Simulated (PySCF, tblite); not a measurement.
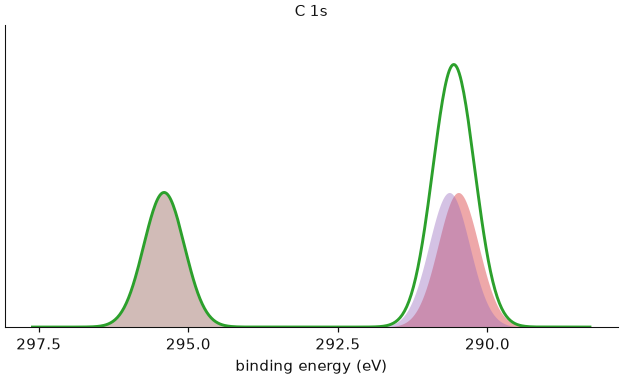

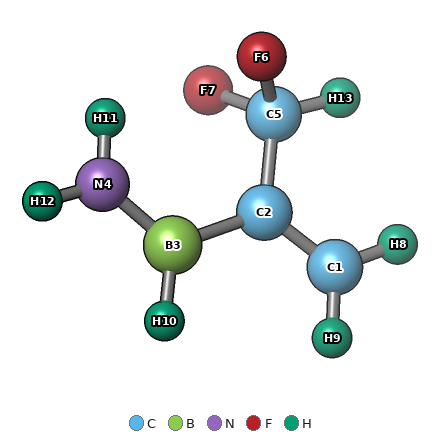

Simulated XPS of C₃H₆BF₂N, SMILES C=C(BN)C(F)F. Vertical core-electron binding energies by ΔSCF (SCAN, pcX-2 on the ionised atom, pcseg-1 elsewhere, spin-free X2C; PySCF, at a GFN2-xTB geometry (a minimum by its frequencies)), gas phase, against the vacuum level. One atom of each kind was ionised; within a panel, areas follow the number of like atoms, Gaussians of 0.8 eV full width. Only the regions named are shown. Lines closer than the width merge in the curve.

Q: Which atoms give which peak?

A:
| level | atoms | binding energy (eV) |
| --- | --- | --- |
| C 1s | C5 | 295.4 |
| C 1s | C1 | 290.6 |
| C 1s | C2 | 290.5 |

Q: How large is the chemical shift across the C 1s region?

A: 4.9 eV, from C2 at 290.5 eV to C5 at 295.4 eV.

Caveats: one conformer of a flexible molecule; the tight-binding geometry is rougher than a DFT one and adds to the error.

Wall-clock with 13 atoms in the input: PySCF, 93 s, on one thread of Intel Xeon Platinum 8259CL. Time covers all that its run computed. The hosts were shared with other jobs.
